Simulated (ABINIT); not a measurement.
**Run report: CrN, hubbard response calculation (part 1 of 4)**

System: CrN (P-6m2, 2 atoms in the cell).
Method: Kohn-Sham DFT of a periodic cell, LDA-PZ, DFT+U, JTH PAW LDA v2.0, spin-polarised (ABINIT 10.8.3).

The structure was built on a prototype by a generator; it need not be a known phase.

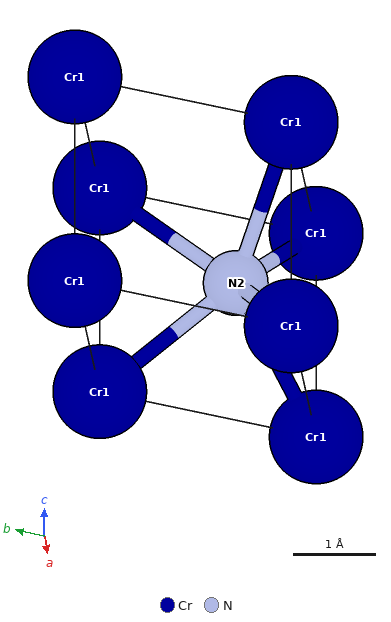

Fig. 1: The input geometry (ball-and-stick view of the cell of the calculation, seen at an oblique angle; atoms are numbered from 1 in the order of the input). An atom can appear more than once, as a periodic image. Near neighbours in the periodic cell (some may lie outside the picture): Cr has 6 N at 2.19 Å; N has 6 Cr at 2.19 Å.

**Key numbers**

```json
{"quantity": "outcome", "value": "converged"}
{"quantity": "space group (tolerance 0.01 Å)", "value": "P-6m2 (187)"}
{"quantity": "electrons treated", "value": "19"}
{"quantity": "free energy", "value": "−2651.2625 eV"}
{"quantity": "Fermi energy", "value": "8.393 eV"}
{"quantity": "gap on the k-point mesh", "value": "none (metallic)"}
{"quantity": "net moment of the cell", "value": "3.00 μB"}
{"quantity": "pressure", "value": "−22.17 GPa"}
{"quantity": "largest force (length of the vector)", "value": "under 0.001 eV/Å"}
{"quantity": "hardware", "value": "1 thread of Arm Neoverse V1, 112 GiB of memory available, shared host"}
{"quantity": "wall time", "value": "4.1 min"}
{"quantity": "peak memory", "value": "0.11 GiB"}
```

**Notes**

Points of doubt noted for this run: cell small for linear response; cutoff too low for stress. The k-point mesh is coarse for a cell of this size, so the results may not be converged.

**The input**
```
# Datasets
ndtset 3

# Pseudopotentials
pp_dirpath "./"
pseudos "Cr.LDA_PW-JTH.xml, N.LDA_PW-JTH.xml"

# Structure
acell 3*1.0
rprim
     5.4731145074     0.0000000000     0.0000000000
    -2.7365572443     4.7398561924     0.0000000000
     0.0000000000     0.0000000000     5.3414886011
ntypat 2
znucl 24 7
natom 2
typat 1 2
xred
            0.0            0.0            0.0
            2/3            1/3            1/2

# Plane-wave basis
ecut 598.650497 eV
pawecutdg 44.0

# k points
kptopt 2
ngkpt 6 6 4
nshiftk 1
shiftk 0.0 0.0 0.0

# Exchange and correlation
ixc -1009

# Bands and occupations
nband 15
occopt 3
tsmear 0.00183747

# Spin
nsppol 2
spinat
     0.0000000000     0.0000000000     3.0000000000
     0.0000000000     0.0000000000     0.0000000000
nsym 1

# DFT+U
usepawu 1
lpawu 2 -1
upawu 4.0 0.0 eV
jpawu 0.0 0.0 eV
dmatpuopt 3

# SCF cycle
nstep 120
tolvrs 1.0e-9

# Output
prteig 0
prtebands 0
prtden 0
prtwf 0

# Linear response
irdwfk 1
macro_uj 4
pawujat 1
pawujv1 -0.1 eV
pawujv2 0.05 eV
pawujv3 0.1 eV
```

**File gs.abi**
```
# Pseudopotentials
pp_dirpath "./"
pseudos "Cr.LDA_PW-JTH.xml, N.LDA_PW-JTH.xml"

# Structure
acell 3*1.0
rprim
     5.4731145074     0.0000000000     0.0000000000
    -2.7365572443     4.7398561924     0.0000000000
     0.0000000000     0.0000000000     5.3414886011
ntypat 2
znucl 24 7
natom 2
typat 1 2
xred
            0.0            0.0            0.0
            2/3            1/3            1/2

# Plane-wave basis
ecut 598.650497 eV
pawecutdg 44.0

# k points
kptopt 2
ngkpt 6 6 4
nshiftk 1
shiftk 0.0 0.0 0.0

# Exchange and correlation
ixc -1009

# Bands and occupations
nband 15
occopt 3
tsmear 0.00183747

# Spin
nsppol 2
spinat
     0.0000000000     0.0000000000     3.0000000000
     0.0000000000     0.0000000000     0.0000000000
nsym 1

# DFT+U
usepawu 1
lpawu 2 -1
upawu 4.0 0.0 eV
jpawu 0.0 0.0 eV
dmatpuopt 3

# SCF cycle
nstep 120
tolvrs 1.0e-9

# Output
prteig 0
prtebands 0
prtden 0
```

Command:
```bash
abinit gs.abi > log 2>&1
ln -s gso_WFK runi_DS1_WFK
ln -s gso_WFK runi_DS2_WFK
ln -s gso_WFK runi_DS3_WFK
abinit run.abi > log 2>&1
lruj runo_DS1_LRUJ.nc runo_DS2_LRUJ.nc runo_DS3_LRUJ.nc > lruj.log 2>&1
```

**Log**
```
.Version 10.8.3 of ABINIT
 DATASET    1 : space group P1 (#  1); Bravais aP (primitive triclinic)
================================================================================
 Values of the parameters that define the memory need for DATASET  1.
     intxc =       0    ionmov =       0      iscf =      17    lmnmax =      18
     lnmax =       6     mgfft =      24  mpssoang =       3    mqgrid =    3001
     natom =       2  nloc_mem =       2    nspden =       2   nspinor =       1
    nsppol =       2      nsym =       1    n1xccc =       1    ntypat =       2
    occopt =       3   xclevel =       1
       mpw =         695          nfft =       13824          nkpt =          76
 PAW method is used; the additional fine FFT grid is defined by:
   mgfftf=        36    nfftf =     41472
================================================================================
================================================================================

 DATASET    2 : space group P1 (#  1); Bravais aP (primitive triclinic)
================================================================================
 Values of the parameters that define the memory need for DATASET  2.
     intxc =       0    ionmov =       0      iscf =      17    lmnmax =      18
     lnmax =       6     mgfft =      24  mpssoang =       3    mqgrid =    3001
     natom =       2  nloc_mem =       2    nspden =       2   nspinor =       1
    nsppol =       2      nsym =       1    n1xccc =       1    ntypat =       2
    occopt =       3   xclevel =       1
       mpw =         695          nfft =       13824          nkpt =          76
 PAW method is used; the additional fine FFT grid is defined by:
   mgfftf=        36    nfftf =     41472
================================================================================
================================================================================

 DATASET    3 : space group P1 (#  1); Bravais aP (primitive triclinic)
================================================================================
 Values of the parameters that define the memory need for DATASET  3.
     intxc =       0    ionmov =       0      iscf =      17    lmnmax =      18
     lnmax =       6     mgfft =      24  mpssoang =       3    mqgrid =    3001
     natom =       2  nloc_mem =       2    nspden =       2   nspinor =       1
    nsppol =       2      nsym =       1    n1xccc =       1    ntypat =       2
    occopt =       3   xclevel =       1
       mpw =         695          nfft =       13824          nkpt =          76
 PAW method is used; the additional fine FFT grid is defined by:
   mgfftf=        36    nfftf =     41472
================================================================================
================================================================================

--------------------------------------------------------------------------------
------------- Echo of variables that govern the present computation ------------
--------------------------------------------------------------------------------
 -outvars: echo values of preprocessed input variables --------
            acell      1.0000000000E+00  1.0000000000E+00  1.0000000000E+00 Bohr
              amu      5.19961000E+01  1.40067400E+01
         atvshift1      -0.00367   -0.00367   -0.00367   -0.00367   -0.00367
                         0.00367    0.00367    0.00367    0.00367    0.00367
                         0.00000    0.00000    0.00000    0.00000    0.00000
                         0.00000    0.00000    0.00000    0.00000    0.00000
         atvshift2       0.00184    0.00184    0.00184    0.00184    0.00184
                        -0.00184   -0.00184   -0.00184   -0.00184   -0.00184
                         0.00000    0.00000    0.00000    0.00000    0.00000
                         0.00000    0.00000    0.00000    0.00000    0.00000
         atvshift3       0.00367    0.00367    0.00367    0.00367    0.00367
                        -0.00367   -0.00367   -0.00367   -0.00367   -0.00367
                         0.00000    0.00000    0.00000    0.00000    0.00000
                         0.00000    0.00000    0.00000    0.00000    0.00000
           diemix      4.50000000E-01
        dmatpuopt           3
             ecut      2.20000000E+01 Hartree
           irdwfk           1
                       outvar_i_n : Printing only first  50 k-points.
              ixc       -1009
           jdtset        1    2    3
                       outvar_i_n : Printing only first  50 k-points.
           kptopt           2
         kptrlatt        6    0    0      0    6    0      0    0    4
          kptrlen      2.13659544E+01
            lpawu           2      -1
         macro_uj        4
            natom           2
            nband          15
        natvshift        5
           ndtset           3
            ngfft          24      24      24
          ngfftdg          36      36      32
             nkpt          76
           nspden           2
           nsppol           2
            nstep         120
             nsym           1
           ntypat           2
                       prtocc : prtvol=0, do not print more k-points.
                       1.000000  1.000000  1.000000  1.000000  1.000000  1.000000
                       1.000000  1.000000  1.000000  1.000000  0.000000  0.000000
                       0.000000  0.000000  0.000000
                       1.000000  1.000000  1.000000  1.000000  1.000000  1.000000
                       1.000000  1.000000  1.000000  1.000000  0.000000  0.000000
                       0.000000  0.000000  0.000000
                       1.000000  1.000000  1.000000  1.000000  1.000000  1.000000
                       1.000000  1.000000  1.000000  1.000000  0.000000  0.000000
                       0.000000  0.000000  0.000000
                       1.000000  1.000000  1.000000  1.000000  1.000000  1.000000
                       1.000000  1.000000  1.000000  1.000000  0.000000  0.000000
                       0.000000  0.000000  0.000000
                       1.000000  1.000000  1.000000  1.000000  1.000000  1.000000
                       1.000000  1.000000  1.000000  1.000000  0.000000  0.000000
                       0.000000  0.000000  0.000000
                       1.000000  1.000000  1.000000  1.000000  1.000000  1.000000
                       1.000000  1.000000  1.000000  1.000000  0.000000  0.000000
                       0.000000  0.000000  0.000000
                       1.000000  1.000000  1.000000  1.000000  1.000000  1.000000
                       1.000000  1.000000  1.000000  1.000000  0.000000  0.000000
                       0.000000  0.000000  0.000000
                       1.000000  1.000000  1.000000  1.000000  1.000000  1.000000
                       1.000000  1.000000  1.000000  1.000000  0.000000  0.000000
                       0.000000  0.000000  0.000000
                       1.000000  1.000000  1.000000  1.000000  1.000000  1.000000
                       1.000000  1.000000  1.000000  1.000000  0.000000  0.000000
                       0.000000  0.000000  0.000000
                       1.000000  1.000000  1.000000  1.000000  1.000000  1.000000
                       1.000000  1.000000  1.000000  1.000000  0.000000  0.000000
                       0.000000  0.000000  0.000000
                       1.000000  1.000000  1.000000  1.000000  1.000000  1.000000
                       1.000000  1.000000  1.000000  1.000000  0.000000  0.000000
                       0.000000  0.000000  0.000000
                       1.000000  1.000000  1.000000  1.000000  1.000000  1.000000
                       1.000000  1.000000  1.000000  1.000000  0.000000  0.000000
                       0.000000  0.000000  0.000000
                       1.000000  1.000000  1.000000  1.000000  1.000000  1.000000
                       1.000000  1.000000  1.000000  1.000000  0.000000  0.000000
                       0.000000  0.000000  0.000000
                       1.000000  1.000000  1.000000  1.000000  1.000000  1.000000
                       1.000000  1.000000  1.000000  1.000000  0.000000  0.000000
                       0.000000  0.000000  0.000000
                       1.000000  1.000000  1.000000  1.000000  1.000000  1.000000
                       1.000000  1.000000  1.000000  1.000000  0.000000  0.000000
                       0.000000  0.000000  0.000000
                       1.000000  1.000000  1.000000  1.000000  1.000000  1.000000
                       1.000000  1.000000  1.000000  1.000000  0.000000  0.000000
                       0.000000  0.000000  0.000000
                       1.000000  1.000000  1.000000  1.000000  1.000000  1.000000
                       1.000000  1.000000  1.000000  1.000000  0.000000  0.000000
                       0.000000  0.000000  0.000000
                       1.000000  1.000000  1.000000  1.000000  1.000000  1.000000
                       1.000000  1.000000  1.000000  1.000000  0.000000  0.000000
                       0.000000  0.000000  0.000000
                       1.000000  1.000000  1.000000  1.000000  1.000000  1.000000
                       1.000000  1.000000  1.000000  1.000000  0.000000  0.000000
                       0.000000  0.000000  0.000000
                       1.000000  1.000000  1.000000  1.000000  1.000000  1.000000
                       1.000000  1.000000  1.000000  1.000000  0.000000  0.000000
                       0.000000  0.000000  0.000000
                       1.000000  1.000000  1.000000  1.000000  1.000000  1.000000
                       1.000000  1.000000  1.000000  1.000000  0.000000  0.000000
                       0.000000  0.000000  0.000000
                       1.000000  1.000000  1.000000  1.000000  1.000000  1.000000
                       1.000000  1.000000  1.000000  1.000000  0.000000  0.000000
                       0.000000  0.000000  0.000000
                       1.000000  1.000000  1.000000  1.000000  1.000000  1.000000
                       1.000000  1.000000  1.000000  1.000000  0.000000  0.000000
                       0.000000  0.000000  0.000000
                       1.000000  1.000000  1.000000  1.000000  1.000000  1.000000
                       1.000000  1.000000  1.000000  1.000000  0.000000  0.000000
                       0.000000  0.000000  0.000000
                       1.000000  1.000000  1.000000  1.000000  1.000000  1.000000
                       1.000000  1.000000  1.000000  1.000000  0.000000  0.000000
                       0.000000  0.000000  0.000000
                       1.000000  1.000000  1.000000  1.000000  1.000000  1.000000
                       1.000000  1.000000  1.000000  1.000000  0.000000  0.000000
                       0.000000  0.000000  0.000000
                       1.000000  1.000000  1.000000  1.000000  1.000000  1.000000
                       1.000000  1.000000  1.000000  0.000000  0.000000  0.000000
                       0.000000  0.000000  0.000000
                       1.000000  1.000000  1.000000  1.000000  1.000000  1.000000
                       1.000000  1.000000  1.000000  0.000000  0.000000  0.000000
                       0.000000  0.000000  0.000000
                       1.000000  1.000000  1.000000  1.000000  1.000000  1.000000
                       1.000000  1.000000  1.000000  0.000000  0.000000  0.000000
                       0.000000  0.000000  0.000000
                       1.000000  1.000000  1.000000  1.000000  1.000000  1.000000
                       1.000000  1.000000  1.000000  0.000000  0.000000  0.000000
                       0.000000  0.000000  0.000000
                       1.000000  1.000000  1.000000  1.000000  1.000000  1.000000
                       1.000000  1.000000  1.000000  0.000000  0.000000  0.000000
                       0.000000  0.000000  0.000000
                       1.000000  1.000000  1.000000  1.000000  1.000000  1.000000
                       1.000000  1.000000  1.000000  0.000000  0.000000  0.000000
                       0.000000  0.000000  0.000000
                       1.000000  1.000000  1.000000  1.000000  1.000000  1.000000
                       1.000000  1.000000  1.000000  0.000000  0.000000  0.000000
                       0.000000  0.000000  0.000000
                       1.000000  1.000000  1.000000  1.000000  1.000000  1.000000
                       1.000000  1.000000  1.000000  0.000000  0.000000  0.000000
                       0.000000  0.000000  0.000000
                       1.000000  1.000000  1.000000  1.000000  1.000000  1.000000
                       1.000000  1.000000  1.000000  0.000000  0.000000  0.000000
                       0.000000  0.000000  0.000000
                       1.000000  1.000000  1.000000  1.000000  1.000000  1.000000
                       1.000000  1.000000  1.000000  0.000000  0.000000  0.000000
                       0.000000  0.000000  0.000000
                       1.000000  1.000000  1.000000  1.000000  1.000000  1.000000
                       1.000000  1.000000  1.000000  0.000000  0.000000  0.000000
                       0.000000  0.000000  0.000000
                       1.000000  1.000000  1.000000  1.000000  1.000000  1.000000
                       1.000000  1.000000  1.000000  0.000000  0.000000  0.000000
                       0.000000  0.000000  0.000000
                       1.000000  1.000000  1.000000  1.000000  1.000000  1.000000
                       1.000000  1.000000  1.000000  0.000000  0.000000  0.000000
                       0.000000  0.000000  0.000000
                       1.000000  1.000000  1.000000  1.000000  1.000000  1.000000
                       1.000000  1.000000  1.000000  0.000000  0.000000  0.000000
                       0.000000  0.000000  0.000000
                       1.000000  1.000000  1.000000  1.000000  1.000000  1.000000
                       1.000000  1.000000  1.000000  0.000000  0.000000  0.000000
                       0.000000  0.000000  0.000000
                       1.000000  1.000000  1.000000  1.000000  1.000000  1.000000
                       1.000000  1.000000  1.000000  0.000000  0.000000  0.000000
                       0.000000  0.000000  0.000000
                       1.000000  1.000000  1.000000  1.000000  1.000000  1.000000
                       1.000000  1.000000  1.000000  0.000000  0.000000  0.000000
                       0.000000  0.000000  0.000000
                       1.000000  1.000000  1.000000  1.000000  1.000000  1.000000
                       1.000000  1.000000  1.000000  0.000000  0.000000  0.000000
                       0.000000  0.000000  0.000000
                       1.000000  1.000000  1.000000  1.000000  1.000000  1.000000
                       1.000000  1.000000  1.000000  0.000000  0.000000  0.000000
                       0.000000  0.000000  0.000000
                       1.000000  1.000000  1.000000  1.000000  1.000000  1.000000
                       1.000000  1.000000  1.000000  0.000000  0.000000  0.000000
                       0.000000  0.000000  0.000000
                       1.000000  1.000000  1.000000  1.000000  1.000000  1.000000
                       1.000000  1.000000  1.000000  0.000000  0.000000  0.000000
                       0.000000  0.000000  0.000000
                       1.000000  1.000000  1.000000  1.000000  1.000000  1.000000
                       1.000000  1.000000  1.000000  0.000000  0.000000  0.000000
                       0.000000  0.000000  0.000000
                       1.000000  1.000000  1.000000  1.000000  1.000000  1.000000
                       1.000000  1.000000  1.000000  0.000000  0.000000  0.000000
                       0.000000  0.000000  0.000000
                       1.000000  1.000000  1.000000  1.000000  1.000000  1.000000
                       1.000000  1.000000  1.000000  0.000000  0.000000  0.000000
                       0.000000  0.000000  0.000000
                       prtocc : prtvol=0, do not print more k-points.
           occopt           3
        pawecutdg      4.40000000E+01 Hartree
           pawujv1    -3.6749322176E-03 Hartree
           pawujv2     1.8374661088E-03 Hartree
           pawujv3     3.6749322176E-03 Hartree
           prtden           0
        prtebands           0
           prteig           0
            prtwf           0
            rprim      5.4731145074E+00  0.0000000000E+00  0.0000000000E+00
                      -2.7365572443E+00  4.7398561924E+00  0.0000000000E+00
                       0.0000000000E+00  0.0000000000E+00  5.3414886011E+00
```
